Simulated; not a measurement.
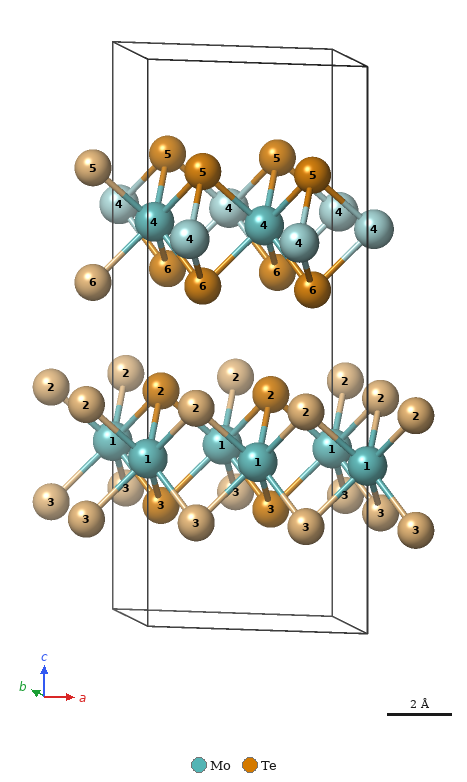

The structure (ball-and-stick view of the 2 × 1 repeat of the cell, with the vacuum cut short, seen slightly off an axis; neighbours outside the cell are drawn fainter; atoms are numbered from 1 in the order of the input). Near neighbours in the crystal (not all of them lie inside the picture): Mo has 6 Te at 2.72 Å; Te has 3 Mo at 2.72 Å.

Run report: MoTe2, single-point calculation

The run: single-point calculation of MoTe2 (slab, 6 atoms in the cell). Method and program: DFT, PBE-sol, dispersion d3bj, plane waves, PAW, PAW set soft_1.

**The input**
```yaml
crystal:
  lattice:
    - [3.5045967839, 0.0, 0.0]
    - [-1.7522983919, 3.0350698449, 0.0]
    - [0.0, 0.0, 24.7664281984]
  atoms:
    - { symbol: Mo, position: [0.0, 0.0, 0.2550110704] }
    - { symbol: Te, position: [0.3333333334, 0.6666666667, 0.3283177792] }
    - { symbol: Te, position: [0.3333333334, 0.6666666667, 0.1816975772] }
    - { symbol: Mo, position: [0.1666666667, 0.3333333333, 0.5512709867] }
    - { symbol: Te, position: [0.5, 1.0, 0.6245776218] }
    - { symbol: Te, position: [0.5, 1.0, 0.4779460478] }
basis:
  ecutwfc: 420
kpoints:
  mp_grid: { grid: [9, 9, 1] }
hamiltonian:
  xc: PBE-sol
  pseudopotentials: { kind: paw, paw: { folder: soft_1 } }
  dispersion: d3bj
scf:
  occupations: { method: gaussian, width: 0.05 }
  max_iter: 60
output:
  forces: true
  eigenvalues: true
efield:
  axis: 3
  dipole_correction: true
  ramp_width: 0.04
```

Hardware: 1 thread of Arm Neoverse N1, 98 GiB of memory available, shared host.

Launch command:
```bash
dft run input.yaml --threads 1 --pin off --max-ram 3072MiB --backend cpu --events-out ev --progress --plain --runs-dir out
```

**What the program printed**
```
Error: YAML parse error: error: line 18 column 7: hamiltonian.xc: unknown variant `PBE-sol`, expected one of `lda`, `lda-pw`, `pw92`, `pbe`, `pbesol`, `rpbe`, `revpbe`, `blyp`, `pbe0`, `revpbe0`, `b3lyp`, `b3lyp5`, `hse06`, `wpbeh`, `hiss`, `lc_wpbe`, `cam_b3lyp`, `hf`, `r2scan`, `r2scanh`, `r2scan0`, `r2scan50`
  --> <input>:18:7
   |
16 |   mp_grid: { grid: [9, 9, 1] }
17 | hamiltonian:
18 |   xc: PBE-sol
   |       ^ hamiltonian.xc: unknown variant `PBE-sol`, expected one of `lda`, `lda-pw`, `pw92`, `pbe`, `pbesol`, `rpbe`, `revpbe`, `blyp`, `pbe0`, `revpbe0`, `b3lyp`, `b3lyp5`, `hse06`, `wpbeh`, `hiss`, `lc_wpbe`, `cam_b3lyp`, `hf`, `r2scan`, `r2scanh`, `r2scan0`, `r2scan50`
19 |   pseudopotentials: { kind: paw, paw: { folder: soft_1 } }
20 |   dispersion: d3bj
   |
```

**What the run reported**

- outcome: refused by the program

This input holds a deliberate fault: an unknown functional (`hamiltonian.xc`). The program refused the input: “YAML parse error: error: line 18 column 7: hamiltonian.xc: unknown variant `PBE-sol`, expected one of `lda`, `lda-pw`, `pw92`, `pbe`, `pbesol`, `rpbe`, `revpbe`, `blyp`, `pbe0`, `revpbe0`, `b3lyp`, `b3lyp5`, `hse06`, `wpbeh`, `hiss`, `lc_wpbe`, `cam_b3lyp`, `hf`, `r2scan`, `r2scanh`, `r2scan0`, `r2scan50` …”

The run behind this (6 atoms in its input) lasted 0.03 s of wall time on one thread of Arm Neoverse N1. The machine was shared with other jobs. The program was a development build.
